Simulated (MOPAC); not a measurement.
## Run report: SiH₂F₂, frequency calculation

The run: frequency calculation of SiH₂F₂, SMILES F[SiH2]F. Method and program: MNDO, closed shell (MOPAC 23.2.5).

The geometry was optimised with MNDO.

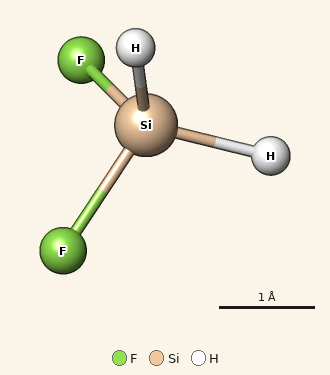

Figure 1. The structure (ball-and-stick view, seen at a tilt).

Input file (input.mop):
```
MNDO FORCE THERMO(298,398,100) THREADS=1 AUX(PRECISION=6)
F2H2Si frequencies

F     -1.025045 1     0.540006 1     1.016310 1
Si    -0.008021 1     0.004888 1    -0.089859 1
F      1.218417 1    -0.507119 1     0.792268 1
H     -0.566395 1    -1.040979 1    -0.794329 1
H      0.388940 1     1.032744 1    -0.919296 1
```

Launch command:
```bash
mopac input.mop
```

Output:
```
MOPAC v23.2.5
MNDO CALCULATION RESULTS

 *  MNDO       - The MNDO Hamiltonian to be used
 *  FORCE      - FORCE CALCULATION SPECIFIED
 *  THREADS=1  - MULTI-THREADING NOT USED
 *  AUX        - OUTPUT AUXILIARY INFORMATION
 *  THERMO     - THERMODYNAMIC QUANTITIES TO BE CALCULATED
MNDO FORCE THERMO(298,398,100) THREADS=1 AUX(PRECISION=6)
 F2H2Si frequencies

   ATOM   CHEMICAL          X               Y               Z
  NUMBER   SYMBOL      (ANGSTROMS)     (ANGSTROMS)     (ANGSTROMS)

     1       F         -1.02504500  *   0.54000600  *   1.01631000  *
     2      Si         -0.00802100  *   0.00488800  *  -0.08985900  *
     3       F          1.21841700  *  -0.50711900  *   0.79226800  *
     4       H         -0.56639500  *  -1.04097900  *  -0.79432900  *
     5       H          0.38894000  *   1.03274400  *  -0.91929600  *

          CARTESIAN COORDINATES

    NO.       ATOM           X           Y           Z

     1         F         -1.0250      0.5400      1.0163
     2        Si         -0.0080      0.0049     -0.0899
     3         F          1.2184     -0.5071      0.7923
     4         H         -0.5664     -1.0410     -0.7943
     5         H          0.3889      1.0327     -0.9193

           Empirical Formula: H2 F2 Si  =     5 atoms

      MOLECULAR POINT GROUP   :   C2v

      RHF CALCULATION, NO. OF DOUBLY OCCUPIED LEVELS = 10

          HEAT OF FORMATION =    -192.553311 KCALS/MOLE

          CARTESIAN COORDINATE DERIVATIVES

   NUMBER  ATOM         X            Y            Z

     1       F      0.018005     0.019213     0.004849
     2      Si     -0.017413    -0.051069     0.002788
     3       F     -0.008801     0.024042     0.008365
     4       H     -0.001410     0.013810    -0.017733
     5       H      0.009619    -0.005996     0.001731

 DIPOLE           X         Y         Z       TOTAL
 POINT-CHG.     1.576    -1.960    -0.000     2.515
 HYBRID        -0.180     0.224     0.000     0.287
 SUM            1.396    -1.736    -0.000     2.228

          GRADIENT NORM =   0.07071

          MOLECULAR WEIGHT =   68.10

          ROTATIONAL CONSTANTS IN CM(-1)

          A =    0.75530532   B =    0.27483177   C =    0.21505633

           PRINCIPAL MOMENTS OF INERTIA IN UNITS OF 10**(-40)*GRAM-CM**2

          A =       37.0615   B =      101.8541   C =      130.1647

          ORIENTATION OF MOLECULE IN FORCE CALCULATION

    NO.       ATOM         X         Y         Z

     1          F      -1.2598   -0.4169   -0.0000
     2         Si       0.3353   -0.4169   -0.0000
     3          F       0.6773    1.1412   -0.0000
     4          H       0.8187   -1.0177    1.1434
     5          H       0.8188   -1.0179   -1.1433

    FIRST DERIVATIVES WILL BE USED IN THE CALCULATION OF SECOND DERIVATIVES

          ESTIMATED TIME TO COMPLETE CALCULATION =        0.00 SECONDS

    FOR POINT-GROUP C2v  THERE ARE   4 UNIQUE SYMMETRY FUNCTIONS.

 STEP:   1 TIME =     0.00 SECS, INTEGRAL =      0.00 TIME LEFT: 172800.00
 STEP:   2 TIME =     0.01 SECS, INTEGRAL =      0.01 TIME LEFT: 172799.99
 STEP:   3 TIME =     0.00 SECS, INTEGRAL =      0.01 TIME LEFT: 172799.99
 STEP:   4 TIME =     0.00 SECS, INTEGRAL =      0.01 TIME LEFT: 172799.99
 STEP:   5 TIME =     0.00 SECS, INTEGRAL =      0.01 TIME LEFT: 172799.99
 STEP:   6 TIME =     0.01 SECS, INTEGRAL =      0.02 TIME LEFT: 172799.98
 STEP:   7                       INTEGRAL =      0.02 TIME LEFT: 172799.98
 STEP:   8                       INTEGRAL =      0.02 TIME LEFT: 172799.98
 STEP:   9                       INTEGRAL =      0.02 TIME LEFT: 172799.98
 STEP:  10 TIME =     0.00 SECS, INTEGRAL =      0.02 TIME LEFT: 172799.98
 STEP:  11 TIME =     0.00 SECS, INTEGRAL =      0.02 TIME LEFT: 172799.98
 STEP:  12 TIME =     0.00 SECS, INTEGRAL =      0.02 TIME LEFT: 172799.98
 STEP:  13                       INTEGRAL =      0.02 TIME LEFT: 172799.98
 STEP:  14                       INTEGRAL =      0.02 TIME LEFT: 172799.98
 STEP:  15                       INTEGRAL =      0.02 TIME LEFT: 172799.98

(To convert to Hartree/Bohr^2, multiply by (10^(-21) x N x a0^2)/(4.184 x 627.51) =  0.0642)

           FORCE MATRIX IN MILLIDYNES/ANGSTROM

                  F  1      Si  2       F  3       H  4       H  5
 ------------------------------------------------------------------
     F    1   7.029898
    Si    2   6.464315  13.396233
     F    3   0.601949   6.462278   7.029898
     H    4   0.339119   2.992980   0.338929   3.278932
     H    5   0.338741   2.992542   0.338755   0.192522   3.278932

          HEAT OF FORMATION =    -192.553311 KCALS/MOLE

          ZERO POINT ENERGY      15.062 KCAL/MOL

           NORMAL COORDINATE ANALYSIS (Total motion = 1 Angstrom)

   Root No.       1         2         3         4         5         6         7         8

                 1 A1      1 B1      1 A2      1 B2      2 A1      3 A1      2 B2      2 B1

                 342.4     736.0     778.5     926.9     954.0    1009.3    1054.1    2360.7

           1   -0.1023    0.0000    0.0000   -0.0524    0.0508    0.1176   -0.1120    0.0000
           2   -0.2350   -0.0000   -0.0000    0.0113    0.0004   -0.0043   -0.0081   -0.0000
           3    0.0000   -0.0320   -0.0233   -0.0000   -0.0000    0.0000    0.0000   -0.0008
           4   -0.0933    0.0000    0.0000    0.0110   -0.0101   -0.0758    0.1149   -0.0000
           5    0.1161   -0.0000    0.0000    0.0089    0.0126    0.0942    0.0924    0.0000
           6    0.0000    0.0588   -0.0000   -0.0000    0.0000   -0.0000    0.0000   -0.0273
           7    0.2515   -0.0000   -0.0000   -0.0002   -0.0113   -0.0210   -0.0319   -0.0000
           8    0.0496    0.0000    0.0000   -0.0536   -0.0495   -0.1158   -0.1077    0.0000
           9    0.0000   -0.0320    0.0233    0.0000   -0.0000    0.0000   -0.0000   -0.0008
          10   -0.1055    0.2393    0.3715    0.3423   -0.2312    0.1456   -0.2447    0.1762
          11    0.1311   -0.2975    0.2988    0.2754    0.2875   -0.1810   -0.1968   -0.2190
          12    0.0177   -0.2159    0.0000    0.0000    0.2420   -0.2229   -0.0000    0.3959
          13   -0.1055   -0.2393   -0.3715    0.3423   -0.2312    0.1456   -0.2447   -0.1761
          14    0.1311    0.2975   -0.2988    0.2754    0.2875   -0.1810   -0.1968    0.2190
          15   -0.0177   -0.2159   -0.0000    0.0000   -0.2420    0.2229   -0.0000    0.3959

   Root No.       9

                 4 A1

                2373.7

           1   -0.0015
           2    0.0003
           3   -0.0000
           4   -0.0113
           5    0.0140
           6    0.0000
           7    0.0000
           8    0.0015
           9   -0.0000
          10    0.1713
          11   -0.2130
          12    0.4060
          13    0.1713
          14   -0.2130
          15   -0.4060

           MASS-WEIGHTED COORDINATE ANALYSIS (NORMAL COORDINATES)

   Root No.       1         2         3         4         5         6         7         8

                 1 A1      1 B1      1 A2      1 B2      2 A1      3 A1      2 B2      2 B1

                 342.4     736.0     778.5     926.9     954.0    1009.3    1054.1    2360.7

           1   -0.2502    0.0000    0.0000   -0.3217    0.3137    0.4789   -0.4301    0.0000
           2   -0.5747   -0.0000   -0.0000    0.0692    0.0026   -0.0175   -0.0309   -0.0000
           3    0.0000   -0.1927   -0.1466   -0.0000   -0.0000    0.0000    0.0000   -0.0052
           4   -0.2775    0.0000    0.0000    0.0823   -0.0759   -0.3752    0.5364   -0.0000
           5    0.3450   -0.0000    0.0000    0.0662    0.0944    0.4665    0.4314    0.0000
           6    0.0000    0.4305   -0.0000   -0.0000    0.0000   -0.0000    0.0000   -0.2052
           7    0.6150   -0.0000   -0.0000   -0.0014   -0.0698   -0.0856   -0.1224   -0.0000
           8    0.1212    0.0000    0.0000   -0.3291   -0.3058   -0.4715   -0.4134    0.0000
           9    0.0000   -0.1927    0.1466    0.0000   -0.0000    0.0000   -0.0000   -0.0053
          10   -0.0594    0.3319    0.5390    0.4842   -0.3291    0.1366   -0.2164    0.2511
          11    0.0738   -0.4127    0.4336    0.3895    0.4091   -0.1698   -0.1741   -0.3122
          12    0.0100   -0.2995    0.0000    0.0000    0.3444   -0.2091   -0.0000    0.5643
          13   -0.0594   -0.3319   -0.5390    0.4842   -0.3291    0.1366   -0.2164   -0.2511
          14    0.0738    0.4127   -0.4336    0.3895    0.4091   -0.1698   -0.1741    0.3121
          15   -0.0100   -0.2995   -0.0000    0.0000   -0.3444    0.2091   -0.0000    0.5643

   Root No.       9

                 4 A1

                2373.7

           1   -0.0093
           2    0.0020
           3   -0.0000
           4   -0.0853
           5    0.1060
           6    0.0000
           7    0.0000
           8    0.0095
           9   -0.0000
          10    0.2452
          11   -0.3049
          12    0.5810
          13    0.2452
          14   -0.3049
          15   -0.5810

          DESCRIPTION OF VIBRATIONS

 VIBRATION          1    1A1         ATOM PAIR     ENERGY CONTRIBUTION    RADIAL
 FREQUENCY           342.39         F 1 -- Si2         +27.4% ( 95.1%)      0.1%
 TRANSITION DIPOLE   1.7222         Si2 -- F 3         +27.4% ( 95.1%)      0.1%
 TRAVEL (Ang.)       0.1684         Si2 -- H 5         +22.6% ( 86.3%)     34.0%
 REDUCED MASS        6.9451         Si2 -- H 4         +22.6% ( 86.3%)     33.9%
 EFFECTIVE MASS     25.6385
 FORCE CONSTANT      0.4797

 VIBRATION          2    1B1         ATOM PAIR     ENERGY CONTRIBUTION    RADIAL
 FREQUENCY           736.05         Si2 -- H 4         +41.7% ( 80.3%)     11.7%
 TRANSITION DIPOLE   1.6699         Si2 -- H 5         +41.7% ( 80.3%)     11.7%
 TRAVEL (Ang.)       0.2661         F 1 -- Si2          +8.3% ( 35.9%)      0.0%
 REDUCED MASS        1.2933         Si2 -- F 3          +8.3% ( 35.9%)      0.0%
 EFFECTIVE MASS      5.6315
 FORCE CONSTANT      0.4128

 VIBRATION          3    1A2         ATOM PAIR     ENERGY CONTRIBUTION    RADIAL
 FREQUENCY           778.52         Si2 -- H 4         +49.9% ( 74.7%)      0.0%
 TRANSITION DIPOLE   0.0000         Si2 -- H 5         +49.9% ( 74.7%)      0.0%
 TRAVEL (Ang.)       0.4252         Si2 -- F 3          +0.1% (  3.4%)      0.0%
 REDUCED MASS        0.4791         F 1 -- Si2          +0.1% (  3.4%)      0.0%
 EFFECTIVE MASS      1.3185
 FORCE CONSTANT      0.1711

 VIBRATION          4    1B2         ATOM PAIR     ENERGY CONTRIBUTION    RADIAL
 FREQUENCY           926.92         Si2 -- H 5         +36.6% ( 54.9%)      0.0%
 TRANSITION DIPOLE   0.8556         Si2 -- H 4         +36.6% ( 54.9%)      0.0%
 TRAVEL (Ang.)       0.3115         Si2 -- F 3         +13.4% ( 33.2%)    100.0%
 REDUCED MASS        0.7497         F 1 -- Si2         +13.4% ( 33.2%)    100.0%
 EFFECTIVE MASS      5.1081
 FORCE CONSTANT      0.3795

 VIBRATION          5    2A1         ATOM PAIR     ENERGY CONTRIBUTION    RADIAL
 FREQUENCY           954.04         Si2 -- H 4         +36.4% ( 52.2%)      1.3%
 TRANSITION DIPOLE   0.7776         Si2 -- H 5         +36.4% ( 52.2%)      1.3%
 TRAVEL (Ang.)       0.3207         F 1 -- Si2         +13.6% ( 31.8%)     94.7%
 REDUCED MASS        0.6873         Si2 -- F 3         +13.6% ( 31.8%)     94.7%
 EFFECTIVE MASS      4.9583
 FORCE CONSTANT      0.3686

 VIBRATION          6    3A1         ATOM PAIR     ENERGY CONTRIBUTION    RADIAL
 FREQUENCY          1009.31         F 1 -- Si2         +33.0% ( 70.1%)     75.7%
 TRANSITION DIPOLE   2.9926         Si2 -- F 3         +33.0% ( 70.1%)     75.7%
 TRAVEL (Ang.)       0.1090         Si2 -- H 4         +17.0% ( 50.4%)     11.3%
 REDUCED MASS        5.6268         Si2 -- H 5         +17.0% ( 50.4%)     11.3%
 EFFECTIVE MASS     18.8176
 FORCE CONSTANT      3.3772

 VIBRATION          7    2B2         ATOM PAIR     ENERGY CONTRIBUTION    RADIAL
 FREQUENCY          1054.10         Si2 -- F 3         +30.6% ( 72.4%)     81.4%
 TRANSITION DIPOLE   3.7446         F 1 -- Si2         +30.6% ( 72.4%)     81.4%
 TRAVEL (Ang.)       0.0916         Si2 -- H 4         +19.4% ( 57.6%)      0.0%
 REDUCED MASS        7.6322         Si2 -- H 5         +19.4% ( 57.6%)      0.0%
 EFFECTIVE MASS     19.5414
 FORCE CONSTANT      4.9965

 VIBRATION          8    2B1         ATOM PAIR     ENERGY CONTRIBUTION    RADIAL
 FREQUENCY          2360.68         Si2 -- H 5         +49.8% ( 71.4%)     98.7%
 TRANSITION DIPOLE   0.9690         Si2 -- H 4         +49.8% ( 71.4%)     98.7%
 TRAVEL (Ang.)       0.2362         F 1 -- Si2          +0.2% (  5.0%)      0.0%
 REDUCED MASS        0.5121         Si2 -- F 3          +0.2% (  5.0%)      0.0%
 EFFECTIVE MASS      1.4176
 FORCE CONSTANT      1.6815

 VIBRATION          9    4A1         ATOM PAIR     ENERGY CONTRIBUTION    RADIAL
 FREQUENCY          2373.68         Si2 -- H 4         +49.8% ( 70.1%)     98.0%
 TRANSITION DIPOLE   0.6506         Si2 -- H 5         +49.8% ( 70.1%)     98.0%
 TRAVEL (Ang.)       0.2396         F 1 -- Si2          +0.2% (  3.9%)     34.8%
 REDUCED MASS        0.4949         Si2 -- F 3          +0.2% (  3.9%)     34.8%
 EFFECTIVE MASS      1.1956
 FORCE CONSTANT      1.6429

      SYMMETRY NUMBER FOR POINT-GROUP C2v =  2

          SYSTEM IS A GROUND STATE

 F2H2Si frequencies

          MOLECULE IS NOT LINEAR

          THERE ARE  9 GENUINE VIBRATIONS IN THIS SYSTEM
          THIS THERMODYNAMICS CALCULATION IS LIMITED TO
          MOLECULES WHICH HAVE NO INTERNAL ROTATIONS

                    CALCULATED THERMODYNAMIC PROPERTIES
                                          *
   TEMP. (K)   PARTITION FUNCTION   H.O.F.    ENTHALPY  HEAT CAPACITY ENTROPY
                                   KCAL/MOL   CAL/MOLE    CAL/K/MOL  CAL/K/MOL

 298.00  VIB.     0.1351D+01                   446.0641     4.6245     2.0941
         ROT.     0.1250D+05                   888.2803     2.9808    21.7275
         INT.     0.1689D+05                  1334.3444     7.6053    23.8216
         TRA.     0.5433D+27                  1480.4672     4.9680    38.5705
         TOT.                     -192.553    2814.8116    12.5733    62.3920

 298.00  VIB.     0.1351D+01                   446.0641     4.6245     2.0941
         ROT.     0.1250D+05                   888.2803     2.9808    21.7275
         INT.     0.1689D+05                  1334.3444     7.6053    23.8216
         TRA.     0.5433D+27                  1480.4672     4.9680    38.5705
         TOT.                     -192.553    2814.8116    12.5733    62.3920

 398.00  VIB.     0.1811D+01                  1033.7405     7.0472     3.7776
         ROT.     0.1930D+05                  1186.3609     2.9808    22.5900
         INT.     0.3495D+05                  2220.1015    10.0280    26.3676
         TRA.     0.8385D+27                  1977.2682     4.9680    40.0080
         TOT.                     -191.171    4197.3697    14.9960    66.3757

   *: NOTE: HEATS OF FORMATION ARE RELATIVE TO THE
            ELEMENTS IN THEIR STANDARD STATE AT 298K
              (=  Standard Enthalpy of Formation).

            Hvib:  Zero-point energy is not included.
                   frequencies of less than zero cm-1 are not included.
            Hrot = (3/2)RT
            Htra = (3/2)RT + pV = (5/2)RT

            Heat capacity is Cp, not Cv

           FORCE CONSTANT IN CARTESIAN COORDINATES (Millidynes/A)

    ATOM   CHEMICAL       X               Y               Z
   NUMBER   SYMBOL  FORCE CONSTANT  FORCE CONSTANT  FORCE CONSTANT

      1       F        7.000951        0.495221        0.373443
      2      Si        8.673761        8.565808        5.545418
      3       F        0.815984        6.680188        0.373443
      4       H        0.770368        0.961521        2.302722
      5       H        0.770351        0.961480        2.302781

 *                    *
 * JOB ENDED NORMALLY *
 *                    *

 TOTAL JOB TIME:             0.03 SECONDS

 == MOPAC DONE ==
```

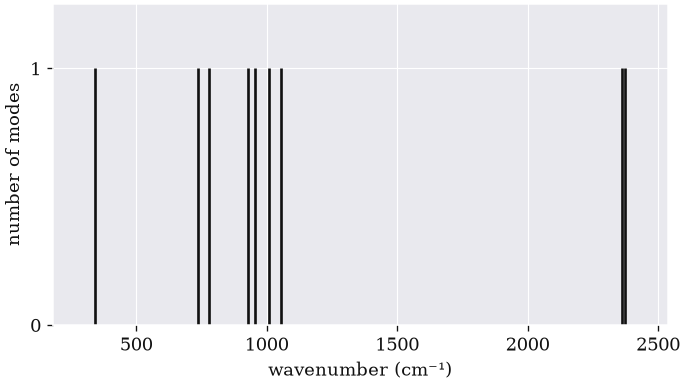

Figure 2. Harmonic vibrational wavenumbers from the force constants; neighbouring modes closer than 9 cm⁻¹ are counted in one stick. 9 modes from 342 to 2374 cm⁻¹, none imaginary.

Results in brief:

| quantity | value |
| --- | --- |
| outcome | converged |
| heat of formation | −192.55 kcal/mol |
| basis functions | 14 |
| zero-point energy | 0.024002 hartree |
| wavenumbers, lowest and highest | 342 and 2374 cm⁻¹ |
| hardware | 1 thread of Arm Neoverse N1, 98 GiB of memory available, shared host |
| peak memory | 0.08 GiB |

Remarks:

MOPAC's energies along a path are heats of formation.
